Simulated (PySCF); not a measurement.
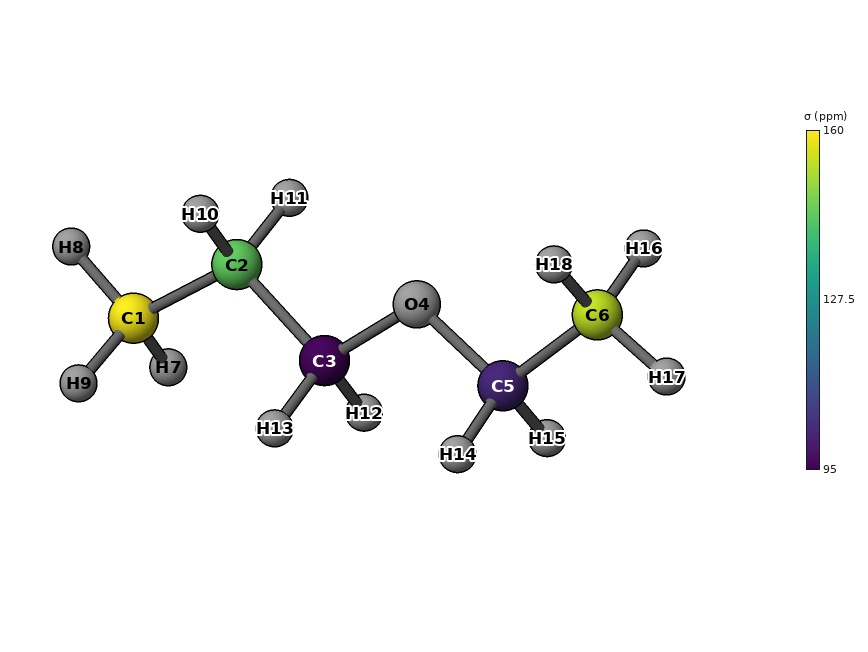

Atoms are coloured by their isotropic NMR shieldings (C only, the others grey). The computed structure is the end point of a PBE0-D3(BJ)/def2-SVP optimisation. No frequency run is at hand to confirm it as a minimum. Properties computed with GIAO WP04/pcSseg-1 NMR shielding, non-relativistic, gas phase (PySCF 2.14.0).

Give the isotropic NMR shieldings of the C atoms atom by atom.

| atom | σ (ppm) |
| --- | --- |
| C1 | 158.8 |
| C2 | 144.4 |
| C3 | 96.3 |
| C5 | 102.6 |
| C6 | 153.5 |

Run time: the WP04/pcSseg-1 NMR shielding run behind this (18 atoms in its input) took 12 s of wall time on one thread of AMD EPYC 9R45, with a peak memory of 0.77 GiB. The host was shared with other jobs, which can slow a run.
